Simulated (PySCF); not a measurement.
**C4H8FNSi2: spin–spin coupling calculation**

C4H8FNSi2, computed with HSE06/6-31++G** indirect spin-spin coupling, non-relativistic, IEF-PCM methanol (PySCF 2.14.0).

The geometry comes from this level: GFN2-xTB. It belongs to a series of runs on one base structure; here: solvent methanol; HSE06/6-31++G**; conv 1e-07. Figures and captions count atoms from 1; the log counts them from 0 in places.

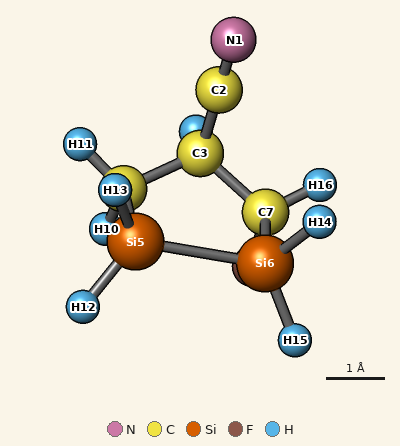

The structure (ball-and-stick view, seen at a tilt; atoms are numbered from 1 in the order of the input). Bond lengths as drawn: C–C 1.44 to 1.54 Å, C–F 1.39 Å, C–H 1.09 to 1.10 Å, C–N 1.14 Å, C–Si 1.92 to 1.94 Å, H–Si 1.46 to 1.47 Å and Si–Si 2.32 Å.

## The input
```
{"job": {"kind": "j", "xc": "HSE06", "basis": "6-31++G**", "solvent": "methanol", "scf": {"conv": 1e-07}}, "charge": 0, "multiplicity": 1}
N     -0.030322     2.542039     1.474156
C     -0.380703     1.794694     0.682408
C     -0.819092     0.838363    -0.301845
C     -1.311582    -0.445154     0.389152
Si     0.180190    -1.399215     1.134560
Si     1.706160    -0.502539    -0.363203
C      0.344721     0.548897    -1.262663
F     -0.159481    -0.186910    -2.329135
H     -1.643768     1.296243    -0.867217
H     -1.809229    -1.059102    -0.363584
H     -2.063291    -0.186989     1.135690
H     -0.106522    -2.836540     1.088811
H      0.351154    -1.012481     2.538382
H      2.694841     0.455708     0.137529
H      2.329913    -1.321755    -1.401743
H      0.709412     1.483685    -1.702711
```

The first line tells a small driver script what to run in PySCF; the rest is the geometry in Å.

Run as:
```bash
OMP_NUM_THREADS=1 python <driver script> task.json out
```

## Output
```
final grid: 134256 points
cycle   1  E = -890.1896065260  dE =  8.459e-01  |g| = 5.280e-01  |ddm| = 5.568e+00
cycle   2  E = -890.0651990452  dE =  1.244e-01  |g| = 9.476e-01  |ddm| = 3.093e+00
cycle   3  E = -890.2428198225  dE = -1.776e-01  |g| = 1.557e-01  |ddm| = 1.856e+00
cycle   4  E = -890.2478453864  dE = -5.026e-03  |g| = 5.931e-02  |ddm| = 4.958e-01
cycle   5  E = -890.2485886446  dE = -7.433e-04  |g| = 1.256e-02  |ddm| = 1.366e-01
cycle   6  E = -890.2486213157  dE = -3.267e-05  |g| = 3.939e-03  |ddm| = 4.574e-02
cycle   7  E = -890.2486246131  dE = -3.297e-06  |g| = 8.952e-04  |ddm| = 1.537e-02
cycle   8  E = -890.2486248397  dE = -2.266e-07  |g| = 9.705e-05  |ddm| = 2.807e-03
cycle   9  E = -890.2486248421  dE = -2.390e-09  |g| = 2.165e-05  |ddm| = 4.456e-04
converged SCF energy = -890.2486248421

Indirect spin-spin couplings (Hz)
  i      j    bonds     total        FC       PSO       DSO        SD
  0 N    1 C    1    -17.214   -12.924     0.831    -0.025    -5.096
  0 N    2 C    2      3.041     2.718     0.379     0.052    -0.108
  0 N    3 C    3     -1.049    -1.085     0.025     0.021    -0.011
  0 N    6 C    3     -1.416    -1.402     0.029     0.013    -0.057
  0 N    8 H    3     -2.270    -2.215    -0.243     0.174     0.013
  0 N    9 H    4     -0.420    -0.462    -0.149     0.166     0.024
  0 N   12 H    5     -0.191    -0.200     0.067    -0.038    -0.020
  0 N   13 H    5     -0.204    -0.213     0.071    -0.043    -0.019
  1 C    2 C    1     81.952    83.346    -1.735     0.342         -
  1 C    3 C    2     -1.937    -1.921    -0.104     0.088         -
  1 C    4 Si   3     -0.976    -0.971     0.008    -0.037     0.024
  1 C    5 Si   3     -0.031    -0.035     0.018    -0.039     0.025
  1 C    6 C    2      3.489     3.305     0.061     0.124         -
  1 C    7 F    3     18.239    18.847    -0.566    -0.173     0.130
  1 C    8 H    2    -11.005   -11.004    -0.160     0.159         -
  1 C    9 H    3     11.114    11.127     0.273    -0.286         -
  1 C   10 H    3      3.282     3.103    -0.119     0.298         -
  1 C   11 H    4     -0.333    -0.138     0.086    -0.280         -
  1 C   12 H    4     -0.162    -0.239    -0.112     0.189         -
  1 C   15 H    3      1.359     1.134    -0.106     0.331         -
  2 C    3 C    1     45.372    45.230    -0.154     0.296         -
  2 C    4 Si   2      0.052    -0.201     0.214    -0.035     0.074
  2 C    5 Si   2     -4.302    -4.536     0.196    -0.034     0.072
  2 C    6 C    1     54.677    55.041    -0.708     0.344         -
  2 C    7 F    2     28.272    27.495    -0.009     0.204     0.582
  2 C    8 H    1    170.367   168.787     0.339     1.241         -
  2 C    9 H    2     -3.894    -4.105     0.046     0.165         -
  2 C   10 H    2     -3.350    -3.541     0.097     0.095         -
  2 C   11 H    3      4.615     4.834     0.070    -0.289         -
  2 C   12 H    3      0.025     0.111    -0.002    -0.085         -
  2 C   13 H    3      0.784     0.854     0.004    -0.073         -
  2 C   14 H    3      2.870     3.089     0.089    -0.309         -
  2 C   15 H    2     -0.940    -0.997    -0.066     0.123         -
  3 C    4 Si   1    -47.809   -47.243     1.023    -0.113    -1.476
  3 C    5 Si   2     -4.819    -4.978     0.181    -0.017    -0.005
  3 C    6 C    2     -0.105    -0.007    -0.177     0.079         -
  3 C    7 F    3     -0.740    -0.316    -0.514     0.124    -0.035
  3 C    8 H    2     -3.912    -4.119     0.175     0.032         -
  3 C    9 H    1    148.377   146.500     0.873     1.005         -
  3 C   10 H    1    149.658   147.814     0.883     0.961         -
  3 C   11 H    2      2.329     2.468    -0.047    -0.092         -
  3 C   12 H    2      1.065     1.219    -0.062    -0.092         -
  3 C   13 H    3      1.383     1.553     0.076    -0.246         -
  3 C   14 H    3      1.426     1.608     0.057    -0.239         -
  3 C   15 H    3      7.321     7.416     0.269    -0.364         -
  4 Si   5 Si   1     68.392    68.215    -1.404     0.051     1.530
  4 Si   6 C    2     -4.014    -4.146     0.165    -0.032    -0.001
  4 Si   7 F    3      0.998     1.041     0.032     0.037    -0.112
  4 Si   8 H    3     -8.990    -8.993    -0.206     0.259    -0.050
  4 Si   9 H    2      5.636     5.546     0.211     0.028    -0.149
  4 Si  10 H    2      5.069     4.987     0.199     0.065    -0.182
  4 Si  11 H    1   -184.263  -184.303     0.746    -0.271    -0.435
  4 Si  12 H    1   -179.424  -179.444     0.735    -0.288    -0.427
  4 Si  13 H    2     -5.222    -5.356     0.018     0.148    -0.032
  4 Si  14 H    2     -7.311    -7.465     0.033     0.171    -0.050
  4 Si  15 H    3     -4.635    -4.768    -0.153     0.250     0.036
  5 Si   6 C    1    -53.465   -52.183     0.687    -0.146    -1.823
  5 Si   7 F    2    -19.863   -23.256     4.610    -0.034    -1.183
  5 Si   8 H    3     -6.273    -6.276    -0.211     0.271    -0.057
  5 Si   9 H    3      0.644     0.545    -0.024     0.074     0.048
  5 Si  10 H    3     -5.276    -5.409    -0.144     0.244     0.033
  5 Si  11 H    2     -6.078    -6.203     0.036     0.154    -0.065
  5 Si  12 H    2     -5.640    -5.736     0.016     0.127    -0.048
  5 Si  13 H    1   -177.925  -177.973     0.780    -0.307    -0.426
  5 Si  14 H    1   -189.996  -190.108     0.878    -0.305    -0.462
  5 Si  15 H    2     -0.006    -0.151     0.225     0.041    -0.121
  6 C    7 F    1   -174.571  -222.598    28.948     1.058    18.021
  6 C    8 H    2     -6.055    -6.170    -0.030     0.146         -
  6 C    9 H    3      0.579     0.510    -0.061     0.130         -
  6 C   10 H    3      7.549     7.642     0.213    -0.306         -
  6 C   11 H    3      2.264     2.466     0.007    -0.209         -
  6 C   12 H    3      0.556     0.728     0.025    -0.197         -
  6 C   13 H    2      4.864     4.933    -0.138     0.070         -
  6 C   14 H    2     -2.527    -2.450    -0.090     0.013         -
  6 C   15 H    1    170.914   170.034    -0.415     1.295         -
  7 F    8 H    3     12.825    11.896     1.021     0.497    -0.589
  7 F    9 H    4      1.080     0.824    -0.876     1.252    -0.119
  7 F   10 H    4      0.608     1.017     0.843    -1.095    -0.156
  7 F   12 H    4     -1.553    -0.797     0.569    -1.240    -0.085
  7 F   13 H    3     24.305    25.852    -0.101    -1.383    -0.064
  7 F   14 H    3     13.367    12.992     0.140     0.545    -0.311
  7 F   15 H    2     42.647    37.193     8.783    -0.404    -2.925
  8 H    9 H    3      6.739     6.345    -0.119     0.514         -
  8 H   10 H    3      1.717     1.543     0.241    -0.067         -
  8 H   11 H    4      0.480     1.074     0.724    -1.318         -
  8 H   12 H    4     -1.418    -0.890     0.791    -1.319         -
  8 H   13 H    4     -1.534    -1.016     0.802    -1.320         -
  8 H   14 H    4      1.067     1.713     0.820    -1.465         -
  8 H   15 H    3      3.089     2.821     0.127     0.141         -
  9 H   10 H    2    -17.877   -17.951     1.749    -1.674         -
  9 H   11 H    3      4.444     4.215    -0.229     0.457         -
  9 H   12 H    3      5.793     6.941     0.775    -1.923         -
  9 H   13 H    4     -1.152    -0.273     0.652    -1.531         -
  9 H   14 H    4     -0.299     0.047     0.193    -0.538         -
  9 H   15 H    4     -0.959    -0.534     1.124    -1.549         -
 10 H   11 H    3     -0.252     0.267     0.375    -0.894         -
 10 H   12 H    3      4.227     4.064    -0.159     0.322         -
 10 H   13 H    4      0.640     1.239     0.589    -1.188         -
 10 H   14 H    4     -1.106    -0.304     0.727    -1.529         -
 10 H   15 H    4      0.933     1.362     1.238    -1.667         -
 11 H   12 H    2     -0.660     0.670     0.433    -1.762         -
 11 H   13 H    3      4.179     5.419     0.363    -1.603         -
 11 H   14 H    3     -0.665    -0.414     0.031    -0.282         -
 11 H   15 H    4     -0.760     0.057     0.735    -1.552         -
 12 H   13 H    3      0.230     0.345    -0.033    -0.082         -
 12 H   14 H    3      4.462     5.697     0.357    -1.592         -
 13 H   14 H    2     -2.320    -0.966     0.389    -1.743         -
 13 H   15 H    3      1.858     1.556    -0.245     0.548         -
 14 H   15 H    3     -0.515    -0.130     0.344    -0.729         -
```

## Summary

- outcome: converged
- total energy: −890.248625 hartree
- HOMO: −7.54 eV
- LUMO: −0.82 eV
- dipole moment: 3.06 D
- hardware: 1 CPU thread, shared host
- wall time: 45 s
- peak memory: 1.2 GiB

## Remarks

Settings chosen away from the usual ones: solvent methanol; HSE06/6-31++G**; conv 1e-07.

Hardware: one thread of AMD EPYC 9R45. The machine was shared with other jobs.
